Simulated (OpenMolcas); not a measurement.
# A workflow on SiN2H5OF (SMILES N[Si](N)(O)F)

We compute the energy (HF/ANO-R0), then a single-point energy (CASSCF(2,2)/ANO-R1), then an energy scan (CASPT2(2,2)/ANO-R1), then an energy scan (SC-NEVPT2(2,2)/ANO-R1), then an energy scan (MC-PDFT[tPBE](2,2)/ANO-R1) of SiN2H5OF. 

Program for the calculation: OpenMolcas 26.06.

### Step 1. Starting point

SiN2H5OF: 10 atoms, total charge 0, spin state singlet. As SMILES, `N[Si](N)(O)F`. The shape is that of a PBE0-D4/def2-TZVP optimisation. This is one conformer, not always the lowest.

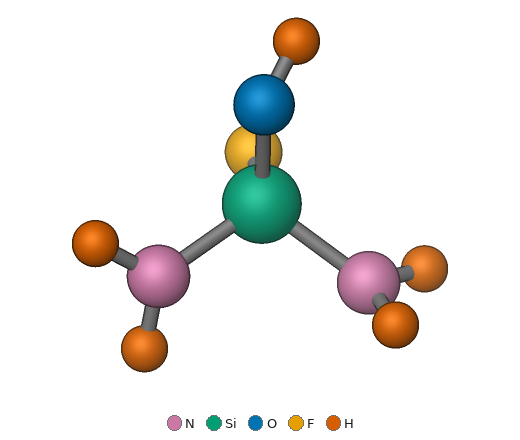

The structure, seen from a chosen angle (nitrogen pink, silicon teal, oxygen blue, fluorine amber, hydrogen orange).

### Step 2. The energy at HF/ANO-R0 (sfX2C) (run 1)

Contents of geom.xyz:

```xyz
10

N     -0.415800     1.495400    -0.024800
Si     0.063400    -0.096400    -0.298300
N     -0.488700    -1.065100     0.977800
O      1.671000     0.022600    -0.585100
F     -0.553900    -0.827100    -1.586600
H     -1.328300     1.723100     0.327300
H      0.046600     2.272000    -0.464100
H     -0.741200    -2.027100     0.831100
H     -0.238900    -0.873700     1.932500
H      2.068800    -0.674900    -1.106900
```

Contents of step1.inp:

```
>>> EXPORT MOLCAS_PRINT=2

&GATEWAY
  Coord = geom.xyz
  Basis = ANO-R0
  Group = NoSym

&SEWARD

&SCF
  PrOrbitals = 0

&LOCALISATION
  Occupied
  Freeze
  Pipek-Mezey

&LOCALISATION
  FileOrb = $Project.LocOrb
  Virtual
  Pipek-Mezey
```

Run with:

```bash
export MOLCAS_MEM=1860
pymolcas step1.inp > step1.log
```

Output, cut to the lines that bear on the results:

```text
--- Start Module: gateway ---
[...]
--- Stop Module: gateway /rc=_RC_ALL_IS_WELL_ ---
[...]
      Basis functions           34
[...]
       Convergence after  11 Iterations
[...]
::    Total SCF energy                               -575.0658597749
[...]
      Total spin, S                                     0.0000000000
[...]
      Total electronic charge=   50.000000
      Total            charge=   -0.000000
[...]
      Dipole Moment (debye):
      Origin of the operator (angstrom)=    0.0533   -0.1208   -0.3434
                   X=  2.1095E-01               Y= -5.8377E-01               Z=  2.9239E-01           Total=  6.8614E-01
      Quadrupole Moment (debye*angstrom):
[...]
--- Start Module: localisation ---
[...]
--- Stop Module: localisation /rc=_RC_ALL_IS_WELL_ ---
--- Start Module: localisation ---
[...]
--- Stop Module: localisation /rc=_RC_ALL_IS_WELL_ ---
[...]
```

It took 6 s on 1 thread of AMD EPYC 7R43 (Zen 3), shared host; peak memory 0.41 GiB.

### Step 3. The energy at CASSCF(2,2)/ANO-R1 (sfX2C, RICD fitting) (run 2)

geom.xyz is that of step 2.

Contents of step2.inp:

```
&GATEWAY
  Coord=geom.xyz
  Basis=ANO-R0
  Group=NoSym

&SEWARD

&RASSCF
  FileOrb=$CurrDir/step1.LocOrb
  Alter=2
  1 15 25
  1 26 30
  Spin=1
  Nactel=2 0 0
  Inactive=24
  Ras2=2
  OrbListing=Nothing
>>> COPY $Project.RunFile RUNFIL1
>>> COPY $Project.RasOrb INPORB

&GATEWAY
  Coord=geom.xyz
  Basis=ANO-R1
  Group=NoSym
  RICD

&SEWARD
>>> COPY $Project.RunFile RUNFIL2

&EXPBAS

&RASSCF
  FileOrb=$Project.ExpOrb
  Spin=1
  Nactel=2 0 0
  Inactive=24
  Ras2=2
  OrbListing=Nothing
  OrbAppear=Compact
```

Run with:

```bash
export MOLCAS_MEM=1860
pymolcas step2.inp > step2.log
```

Output, cut to the lines that bear on the results:

```text
--- Start Module: gateway ---
[...]
      Basis functions           34
[...]
      Number of active orbitals                  2
[...]
      Spin quantum number                      0.0
[...]
      Active orbitals                            2
[...]
      Number of CSFs                             3
[...]
      Number of root(s) required                 1
[...]
      Convergence after 15 iterations
[...]
      printout of CI-coefficients larger than  0.05 for root  1
      energy=    -575.079381
      conf/sym  11     Coeff  Weight
             1  20   0.99517 0.99036
             3  02  -0.09818 0.00964
      Natural orbitals and occupation numbers for root  1
      sym 1:   1.980722   0.019278
      ************************************************************************************************************************
      *                                                    Final results                                                     *
[...]
::    RASSCF root number  1 Total energy:   -575.07938137
[...]
      Basis functions           99
[...]
      Convergence after 15 iterations
[...]
::    RASSCF root number  1 Total energy:   -576.17261097
[...]
      Total electronic charge=   50.000000
      Total            charge=   -0.000000
[...]
```

It took 21 s on 1 thread of AMD EPYC 7R43 (Zen 3), shared host; peak memory 0.41 GiB.

### Step 4. An energy scan at CASPT2(2,2)/ANO-R1 (sfX2C, RICD fitting, ipea shift 0.25 Eh, pt2 variant SS) (run 3)

Contents of step3.input:

```
* FH5N2OSi CASPT2
>>> EXPORT MOLCAS_PRINT=2
>>> COPY $CurrDir/step2.RasOrb $Project.RasOrb
>>> ForEach K in (1, 2, 3, 4, 5, 6, 7, 8, 9)
&GATEWAY
COORD=$CurrDir/point$K.xyz
BASIS=ANO-R1
GROUP=NoSym
RICD
&SEWARD
&RASSCF
FILEORB=$Project.RasOrb
SPIN=1
NACTEL=2 0 0
INACTIVE=24
RAS2=2
ORBLISTING=Nothing
ORBAPPEAR=Compact
&CASPT2
IMAGINARY=0.2
FROZEN=9
>>> EndDo
```

Run with:

```bash
export MOLCAS_MEM=1860
pymolcas step3.input > step3.log
```

Output:

```text
--- Start Module: gateway ---

                                              &GATEWAY

                       available to each process: 1.9 GB of memory, 1 thread

++    Symmetry information:
      ---------------------

                    Character Table for C1

                             E
                    a        1  x, y, xy, Rz, z, xz, Ry, yz, Rx, I
--

++    Basis set information:
      ----------------------

      Basis set label: N.ANO-R...3S2P1D.

      Electronic valence basis set:
      ------------------
      Associated Effective Charge   7.000000 au
      Associated Actual Charge      7.000000 au
      Nuclear Model: Finite nucleus - Gaussian distribution
        Gaussian exponent, Xi/bohr**(-2):  6.28656E+08

      Shell  nPrim  nBasis  Cartesian Spherical Contaminant
         s      13       3        X
         p       8       2        X
         d       4       1                 X

      Basis set label: SI.ANO-R...4S3P1D.

      Electronic valence basis set:
      ------------------
      Associated Effective Charge  14.000000 au
      Associated Actual Charge     14.000000 au
      Nuclear Model: Finite nucleus - Gaussian distribution
        Gaussian exponent, Xi/bohr**(-2):  4.34677E+08

      Shell  nPrim  nBasis  Cartesian Spherical Contaminant
         s      16       4        X
         p      11       3        X
         d       7       1                 X

      Basis set label: N.ANO-R...3S2P1D.

      Electronic valence basis set:
      ------------------
      Associated Effective Charge   7.000000 au
      Associated Actual Charge      7.000000 au
      Nuclear Model: Finite nucleus - Gaussian distribution
        Gaussian exponent, Xi/bohr**(-2):  6.28656E+08

      Shell  nPrim  nBasis  Cartesian Spherical Contaminant
         s      13       3        X
         p       8       2        X
         d       4       1                 X

      Basis set label: O.ANO-R...3S2P1D.

      Electronic valence basis set:
      ------------------
      Associated Effective Charge   8.000000 au
      Associated Actual Charge      8.000000 au
      Nuclear Model: Finite nucleus - Gaussian distribution
        Gaussian exponent, Xi/bohr**(-2):  5.86314E+08

      Shell  nPrim  nBasis  Cartesian Spherical Contaminant
         s      13       3        X
         p       8       2        X
         d       4       1                 X

      Basis set label: F.ANO-R...3S2P1D.

      Electronic valence basis set:
      ------------------
      Associated Effective Charge   9.000000 au
      Associated Actual Charge      9.000000 au
      Nuclear Model: Finite nucleus - Gaussian distribution
        Gaussian exponent, Xi/bohr**(-2):  5.35469E+08

      Shell  nPrim  nBasis  Cartesian Spherical Contaminant
         s      13       3        X
         p       8       2        X
         d       4       1                 X

      Basis set label: H.ANO-R...2S1P.

      Electronic valence basis set:
      ------------------
      Associated Effective Charge   1.000000 au
      Associated Actual Charge      1.000000 au
      Nuclear Model: Finite nucleus - Gaussian distribution
        Gaussian exponent, Xi/bohr**(-2):  2.12482E+09

      Shell  nPrim  nBasis  Cartesian Spherical Contaminant
         s       7       2        X
         p       4       1        X
--

++    Molecular structure info:
      -------------------------

                    ************************************************
                    **** Cartesian Coordinates / bohr, angstrom ****
                    ************************************************

     Center  Label                x              y              z                     x              y              z
        1      N1              -0.957855       2.868842       0.019544             -0.506875       1.518126       0.010342
        2      SI2             -0.052298      -0.139224      -0.497297             -0.027675      -0.073674      -0.263158
        3      N3              -1.095616      -1.969801       1.914183             -0.579775      -1.042374       1.012942
[... 6 lines of this table left out ...]
       10      H10              3.737359      -1.232430      -2.025329              1.977725      -0.652174      -1.071758

                    ***************************************
                    *    InterNuclear Distances / bohr    *
                    ***************************************

               1 N1            2 SI2           3 N3            4 O4            5 F5            6 H6
    1 N1       0.000000
    2 SI2      3.183649        0.000000
    3 N3       5.198183        3.202305        0.000000
    4 O4       4.941484        3.094073        5.440985        0.000000
[... 5 lines of this table left out ...]
   10 H10      6.561019        4.229832        6.278624        1.809630        5.046606        8.134408

               7 H7            8 H8            9 H9           10 H10
    7 H7       0.000000
    8 H8       8.614422        0.000000
    9 H9       7.492622        3.159698        0.000000
   10 H10      6.862257        6.938252        7.221364        0.000000

                    *******************************************
                    *    InterNuclear Distances / angstrom    *
                    *******************************************

[... 159 lines left out ...]
      Convergence after 11 iterations
[... 12 lines left out ...]
      conf/sym  11     Coeff  Weight
[... 14 lines left out ...]
      RASSCF energy for state  1                   -576.16018900
[... 42 lines left out ...]
      Dipole Moment (debye):
[... 108 lines left out ...]
      Imaginary shift                            0.20
[... 51 lines left out ...]
      Total energy:            -576.9669201508
[... 317 lines left out ...]
                                         RASSCF iterations: Energy and convergence statistics
[... 21 lines left out ...]
      energy=    -576.172608
[... 11 lines left out ...]
++    Final optimization conditions:
[... 17 lines left out ...]
      Von Neumann Entropy (Root   1) =  0.06749
[... 95 lines left out ...]
 ###    WARNING: User changed nr of frozen orbitals.                         ###
[... 89 lines left out ...]
      Reference energy:        -576.1726081777
[... 253 lines left out ...]
      Nuclear repulsion energy =  265.54989987
[... 89 lines left out ...]
      printout of CI-coefficients larger than  0.05 for root  1
[... 9 lines left out ...]
      *                                                    Final results                                                     *
[... 19 lines left out ...]
::    RASSCF root number  1 Total energy:   -576.16640908
[... 84 lines left out ...]
      Spin density orbitals for root   1 are written to the SPDORB.1 file
[... 99 lines left out ...]
  FINAL CASPT2 RESULT:
[... 25 lines left out ...]
::    CASPT2 Root  1     Total energy:   -576.97252184
[... 315 lines left out ...]
      Note: transformation to natural orbitals
[... 8 lines left out ...]
      Natural orbitals and occupation numbers for root  1
[... 20 lines left out ...]
      Final state energy(ies):
[... 86 lines left out ...]
      Natural orbitals for root   1 are written to the RASORB.1 file
[... 72 lines left out ...]
 Compute H0 matrices for state    1
[... 34 lines left out ...]
      Reference weight:           0.81909
[... 325 lines left out ...]
      Convergence after 13 iterations
[... 12 lines left out ...]
      conf/sym  11     Coeff  Weight
[... 14 lines left out ...]
      RASSCF energy for state  1                   -576.09902534
[... 42 lines left out ...]
      Dipole Moment (debye):
[... 108 lines left out ...]
      Imaginary shift                            0.20
[... 50 lines left out ...]
      Total energy:            -576.9020860556
[... 316 lines left out ...]
                                         RASSCF iterations: Energy and convergence statistics
[... 21 lines left out ...]
      energy=    -576.052351
[... 11 lines left out ...]
++    Final optimization conditions:
[... 17 lines left out ...]
      Von Neumann Entropy (Root   1) =  0.39357
[... 95 lines left out ...]
 ###    WARNING: User changed nr of frozen orbitals.                         ###
[... 87 lines left out ...]
      Reference energy:        -576.0523512196
[... 251 lines left out ...]
      Nuclear repulsion energy =  262.56051909
[... 89 lines left out ...]
      printout of CI-coefficients larger than  0.05 for root  1
[... 9 lines left out ...]
      *                                                    Final results                                                     *
[... 19 lines left out ...]
::    RASSCF root number  1 Total energy:   -576.01492697
[... 83 lines left out ...]
      Spin density orbitals for root   1 are written to the SPDORB.1 file
[... 97 lines left out ...]
  FINAL CASPT2 RESULT:
[... 25 lines left out ...]
::    CASPT2 Root  1     Total energy:   -576.80950208
[... 314 lines left out ...]
      Note: transformation to natural orbitals
[... 8 lines left out ...]
      Natural orbitals and occupation numbers for root  1
[... 20 lines left out ...]
      Final state energy(ies):
[... 85 lines left out ...]
      Natural orbitals for root   1 are written to the RASORB.1 file
[... 72 lines left out ...]
 Compute H0 matrices for state    1
[... 32 lines left out ...]
      Reference weight:           0.82178
[... 324 lines left out ...]
      Convergence after 15 iterations
[... 12 lines left out ...]
      conf/sym  11     Coeff  Weight
[... 14 lines left out ...]
      RASSCF energy for state  1                   -575.99415497
[... 42 lines left out ...]
      Dipole Moment (debye):
[... 14 lines left out ...]
++    LoProp analysis:
      ----------------

++    Static properties:
      ------------------

      LoProp Charges per center

                   N1       SI2      N3       O4       F5       H6       H7       H8       H9       H10
      Nuclear      7.0000  14.0000   7.0000   8.0000   9.0000   1.0000   1.0000   1.0000   1.0000   1.0000
      Electronic  -7.6371 -12.6201  -7.9680  -8.8000  -9.4825  -1.0053  -0.6397  -0.6423  -0.6431  -0.5618

      Total       -0.6371   1.3799  -0.9680  -0.8000  -0.4825  -0.0053   0.3603   0.3577   0.3569   0.4382
--

      Natural Bond Order analysis for root number:  1

++    Natural Bond Order analysis
      ---------------------------
      Based on LoProp computed density
      -------------------------------------------------------------------------------------
      Atom A       Atom B       Bond Order
      -------------------------------------------------------------------------------------
      NBO located      0.998 non-bonded electrons on atom N1
      NBO located      0.992 non-bonded electrons on atom SI2
      NBO located      1.000 non-bonded electrons on atom SI2
      NBO located      0.998 non-bonded electrons on atom SI2
      NBO located      0.998 non-bonded electrons on atom SI2
      NBO located      0.998 non-bonded electrons on atom SI2
      NBO located      0.996 non-bonded electrons on atom N3
      NBO located      0.999 non-bonded electrons on atom O4
      NBO located      1.000 non-bonded electrons on atom F5
      The remaining   19.011 electrons are to be considered as diffuse
--

--

      Average orbitals are written to the RASORB file
      Natural orbitals for root   1 are written to the RASORB.1 file
      Spin density orbitals for root   1 are written to the SPDORB.1 file

--- Stop Module: rasscf /rc=_RC_ALL_IS_WELL_ ---
--- Module rasscf spent 5 seconds ---

--- Start Module: caspt2 ---

                                              &CASPT2

                       available to each process: 1.9 GB of memory, 1 thread

 ###############################################################################
 ###    WARNING: User changed nr of frozen orbitals.                         ###
 ###############################################################################

++    Wave function specifications:
      -----------------------------

      Number of closed shell electrons          30
      Number of electrons in active shells       2
      Max number of holes in RAS1 space          0
      Max number of electrons in RAS3 space      0
      Number of inactive orbitals               15
      Number of active orbitals                  2
      Number of secondary orbitals              73
      Spin quantum number                      0.0
      State symmetry                             1
      Number of CSFs                             3
      Number of CASSCF root(s) available         1
      CASPT2 state passed to geometry opt.       1
      A file JOBMIX will be created
      This is a CASSCF or RASSCF reference function
--

++    Orbital specifications:
      -----------------------

      Symmetry species                           1
                                                 a
      Frozen orbitals                            9
      Inactive orbitals                         15
      Active orbitals                            2
      Secondary orbitals                        73
      Deleted orbitals                           0
      Number of basis functions                 99
--

++    CASPT2 specifications:
      ----------------------

      Type of calculation                        SS-CASPT2
      Fock operator                              state-specific
      IPEA shift                                 0.25
      Real shift                                 0.00
      Imaginary shift                            0.20
      The input orbitals will be transformed to quasi-canonical
--

--------------------------------------------------------------------------------
 Estimated memory requirements:
  POLY3 :                   250070
  RHS:                      930640
  SIGMA :                   898240
  PRPCTL:                        0
 Available workspace:    232483428

++ CASPT2 computation for group   1

********************************************************************************
 Multi-State initialization phase begins for group   1
--------------------------------------------------------------------------------
********************************************************************************
 Compute H0 matrices for state    1
--------------------------------------------------------------------------------
--------------------------------------------------------------------------------
 H0 matrices have been computed.

********************************************************************************
  CASPT2 EQUATION SOLUTION
--------------------------------------------------------------------------------

  Total nr of CASPT2 parameters:
   Before reduction:      813440
   After  reduction:      800157

 Variance of |WF0>:       3.3764287275

 The contributions to the second order correlation energy in atomic units.
-----------------------------------------------------------------------------------------------------------------------------
  IT.      VJTU        VJTI        ATVX        AIVX        VJAI        BVAT        BJAT        BJAI        TOTAL       RNORM
-----------------------------------------------------------------------------------------------------------------------------
   1     0.000000   -0.000012    0.000000   -0.007561   -0.010480   -0.000106   -0.040876   -0.723545   -0.782579    0.000900
   2     0.000000   -0.000012    0.000000   -0.007582   -0.010485   -0.000106   -0.040919   -0.723552   -0.782656    0.000076
   3     0.000000   -0.000012    0.000000   -0.007582   -0.010485   -0.000106   -0.040919   -0.723552   -0.782656    0.000013
   4     0.000000   -0.000012    0.000000   -0.007582   -0.010485   -0.000106   -0.040919   -0.723552   -0.782655    0.000002
-----------------------------------------------------------------------------------------------------------------------------

  FINAL CASPT2 RESULT:

      Reference energy:        -575.9941549724
      E2 (Non-variational):      -0.7826550455
      Shift correction:          -0.0027882371
      E2 (Variational):          -0.7854432826
      Total energy:            -576.7795982549
      Residual norm:              0.0000002066
      Reference weight:           0.82296

      Contributions to the CASPT2 correlation energy
      Active & Virtual Only:         -0.0001056552
      One Inactive Excited:          -0.0485004309
      Two Inactive Excited:          -0.7340489593

++ Denominators, etc.
--------------------------------------------------------------------------------------------------------------
 Report on small energy denominators, large coefficients, and large energy contributions.
CASE  SYMM ACTIVE-MIX  NON-ACTIVE INDICES          DENOMINATOR     RHS VALUE       COEFFICIENT     CONTRIBUTION
--

   (Skipping property calculation,
    use PROP keyword to activate)
--

  Total CASPT2 energies:
::    CASPT2 Root  1     Total energy:   -576.77959825

  A NEW JOBIPH FILE NAMED 'JOBMIX' IS PREPARED.
********************************************************************************
--- Stop Module: caspt2 /rc=_RC_ALL_IS_WELL_ ---
--- Module caspt2 spent 1 second ---

>>> END FOREACH

.##################.
.# Happy landing! #.
.##################.

    Timing: Wall=116.79 User=105.84 System=9.47
```

Run time: 2 min. Hardware: 1 thread of AMD EPYC 7R43 (Zen 3), shared host; peak memory 0.087 GiB.

The scan, from its lowest point:

| H6–N1 (Å) | energy (kJ/mol) |
| --- | --- |
| 0.904 | 32.1 |
| 1.004 | 0.0 |
| 1.105 | 17.4 |
| 1.255 | 86.4 |
| 1.456 | 202.3 |
| 1.707 | 334.0 |
| 2.008 | 445.4 |
| 2.410 | 514.2 |
| 3.013 | 523.9 |

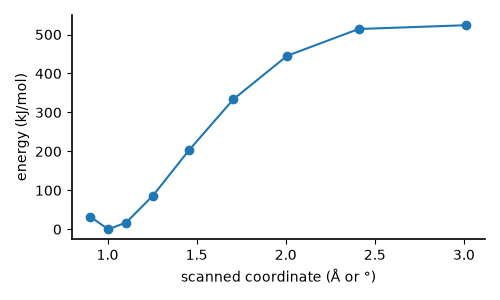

Energy along the scan.

[end of part 1 of 3]
